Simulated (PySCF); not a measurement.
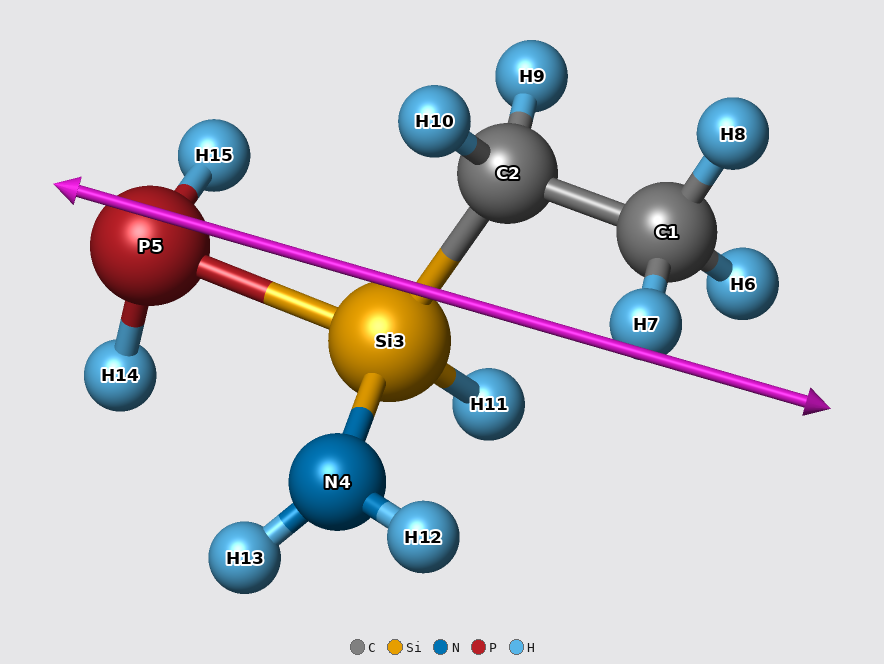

The double arrow shows the direction of the transition dipole to excited singlet state 4 (its length means nothing). The geometry was computed by an optimisation with GFN2-xTB. No frequency run is at hand to confirm it as a minimum. Method: TDDFT PBE0/def2-SVPD, vertical, gas phase, core orbitals frozen in the response (PySCF 2.14.0).

Question. Give its energy, strength and character.

Answer. 6.90 eV (180 nm), oscillator strength 0.12, mainly HOMO → LUMO+2 (weight 0.65); transition dipole 2.18 D.

The geometry is semi-empirical. Around P, Si such bond lengths and angles can be off by a tenth of an ångström or more and by several degrees, and values that hang on the shape move with them.

The TDDFT PBE0/def2-SVPD run behind this (15 atoms in its input) took 20 s (wall time) on one thread of Arm Neoverse V1, with a peak memory of 0.77 GiB. The host was shared with other jobs.
